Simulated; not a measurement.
C3H7GeN

The calculation's input:

```
crystal:
  periodic: [false, false, false]
  atoms:
    - { symbol: C, position_ang: [-1.3639, 0.1563, 0.6604] }
    - { symbol: "N", position_ang: [-0.4963, -0.0456, 1.505] }
    - { symbol: C, position_ang: [0.8012, -0.3679, 1.003] }
    - { symbol: C, position_ang: [1.0497, 0.0633, -0.4596] }
    - { symbol: Ge, position_ang: [-0.8212, 0.1829, -1.1622] }
    - { symbol: H, position_ang: [-2.4299, 0.4422, 0.947] }
    - { symbol: H, position_ang: [1.6268, 0.1363, 1.6476] }
    - { symbol: H, position_ang: [1.0189, -1.451, 1.0905] }
    - { symbol: H, position_ang: [1.4642, 1.0667, -0.48] }
    - { symbol: H, position_ang: [1.5653, -0.6898, -1.0112] }
    - { symbol: H, position_ang: [-1.79069, -0.81327, 0.40373] }
    - { symbol: H, position_ang: [-1.0555, 1.5481, -1.846] }
basis:
  gaussian: { orbitals: def2-SVP }
hamiltonian:
  xc: pbe
relax:
  f_tol: 0.02
  max_steps: 50
output:
  orbitals: {}
```

Launched as:

```sh
dft run input.yaml --threads 2 --pin off --max-ram 3072MiB --backend cpu --events-out ev --progress --plain --runs-dir out
```

The fields are those of the relaxed geometry.

Method: RKS PBE/def2-SVP.

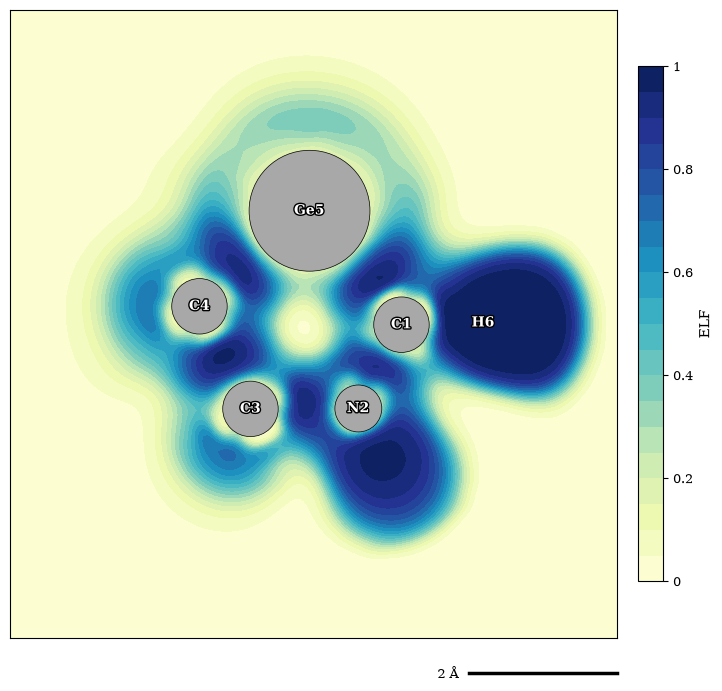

Figure 1. ELF on the plane of atoms C1, N2 and C3. Grey discs cover the atomic cores.

### Read the bonding off the picture.

Atoms in the plane: C, N, Ge and H.
C–N (1.28 Å): the ELF peaks at about 0.90 between the atoms; a covalent bond.
C–C (1.56 Å): the ELF peaks at about 0.95 between the atoms, as expected for a shared electron pair.
C–Ge (1.98 Å): the ELF peaks at about 0.90 in the valence shell of C, 0.7 Å from its nucleus, and is about 0.70 at the midpoint.
C–H (1.11 Å): the ELF climbs to about 1 towards the hydrogen, as it does in any bond to H: an ordinary covalent bond to hydrogen.
C–N (1.47 Å): the ELF peaks at about 0.95 between the atoms; a covalent bond.
The ELF also peaks beside N2, away from the bonds: lone-pair regions.

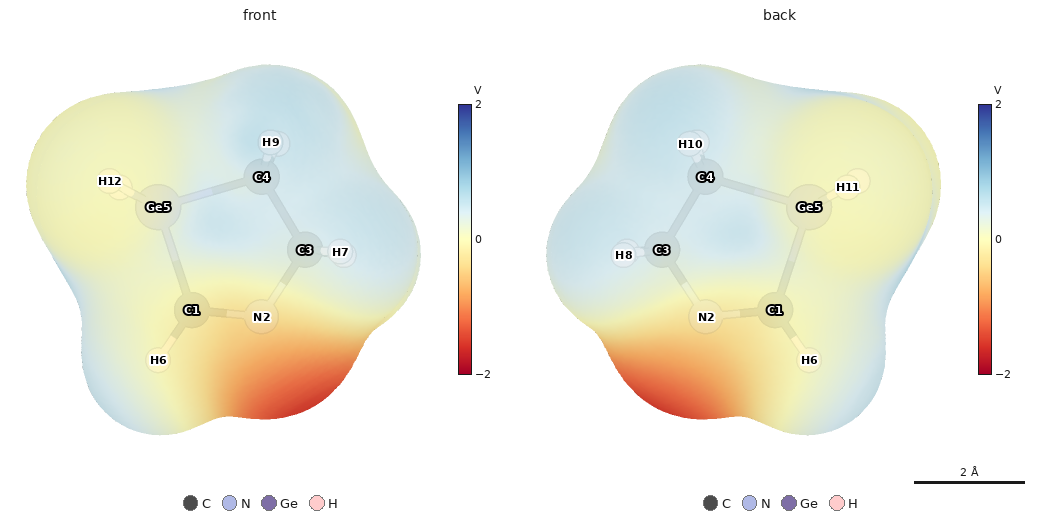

Figure 2. The electrostatic potential painted on the density surface at 0.001 e/bohr³, seen from the front and from behind; red is negative and blue positive.

### Where is the surface potential most negative and most positive?

The most negative region (about −1.5 V, or −35 kcal/mol for a unit charge) lies over N2, the most positive (about +0.6 V, or +14 kcal/mol for a unit charge) over Ge5, H9 and H10. N2 is a likely acceptor of a hydrogen bond.

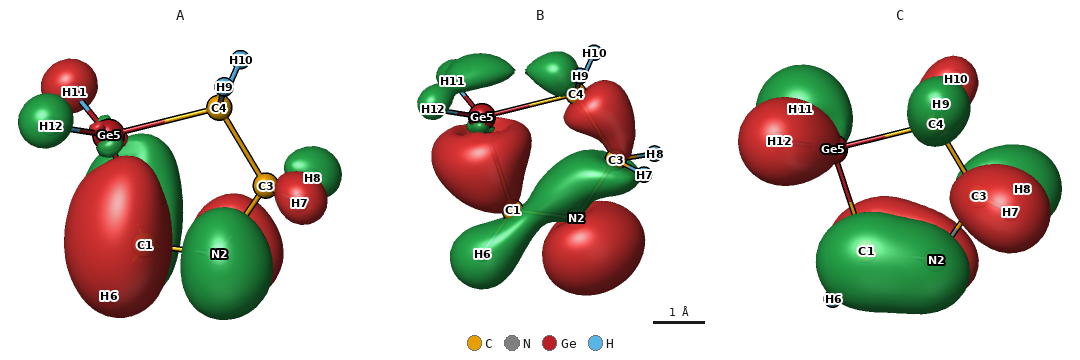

Figure 3. Three frontier orbitals at ±0.1 Å⁻³ᐟ² (green and red are the two phases), in no order.

### Which picture is the HOMO−1, the HOMO and the LUMO?

C is the HOMO−1 (−7.03 eV). It lies mainly on N2 (about 25 %), C1 (about 20 %), C3 (about 10 %), Ge5 (about 10 %), H11 (about 10 %) and H12 (about 5 %). B is the HOMO (−5.41 eV). By Hirshfeld shares it lies mainly on N2 (about 55 %), Ge5 (about 15 %), C1 (about 15 %) and C3 (about 5 %). A is the LUMO (−1.50 eV). By Hirshfeld shares it lies mainly on N2 (about 35 %), C1 (about 35 %) and Ge5 (about 10 %); π-antibonding (π*) across N2–C1.

### What is the HOMO–LUMO gap?

3.91 eV between the orbital energies.

Run time: the PBE/def2-SVP relaxation behind this (12 atoms in its input) took 83 s of wall time on 2 threads of Arm Neoverse V1, with a peak memory of 0.17 GiB. The host was shared with other jobs. The program was a development build.
